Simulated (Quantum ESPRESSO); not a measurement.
# HgIBr: electron bands

A single layer of HgIBr with a hexagonal cell, 3.3 Å from its lowest to its highest nuclei, a = 4.264 Å in the plane. These bands were calculated in Quantum ESPRESSO with the PBE functional (a plane-wave cutoff of 1034 eV). Dots are the computed points. Zero is the top of the valence band.

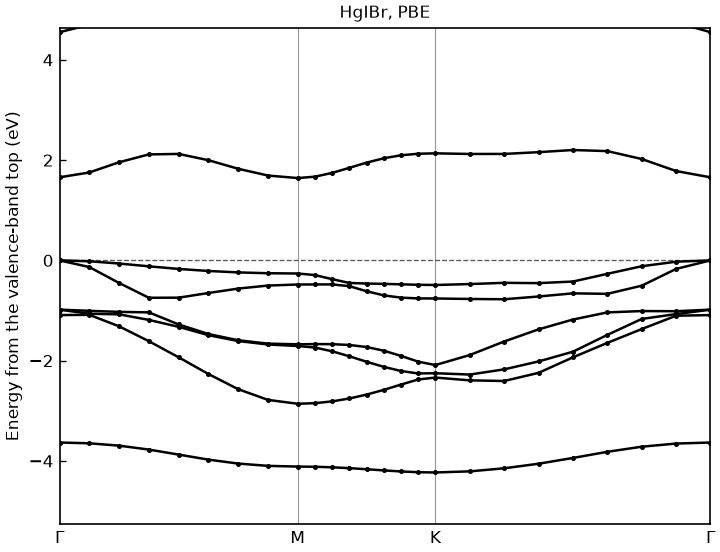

Along this path the valence-band top lies at Γ and the conduction-band bottom at M. That makes an indirect gap of 1.64 eV. Vertical transitions start at 1.66 eV, at Γ. The top valence bands (2 of them) reach down to −0.8 eV. A gap of 0.2 eV parts them from the next set. Gaps from PBE tend to fall short of measured ones, often by a third or more. Spin–orbit coupling is left out.

| point | highest filled (eV) | lowest empty (eV) | difference (eV) |
| --- | --- | --- | --- |
| Γ | 0.00 | 1.66 | 1.66 |
| M | −0.26 | 1.64 | 1.90 |
| K | −0.49 | 2.14 | 2.63 |

Wall times in the study that this comes from, which may hold more runs than are used here (Quantum ESPRESSO's pw.x, PBE, HgIBr, 3 atoms, cutoff 76 Ry), all on 4 MPI ranks of Arm Neoverse V1, shared host:

| run | k-mesh | wall time |
| --- | --- | --- |
| SCF | 9×9×1 | 51 s |
| bands at fixed density | – | 28 s |

Each time is that of one step. Some steps read the files of earlier runs, which need not all be listed here.

[This study's Quantum ESPRESSO runs used version 7.5.]
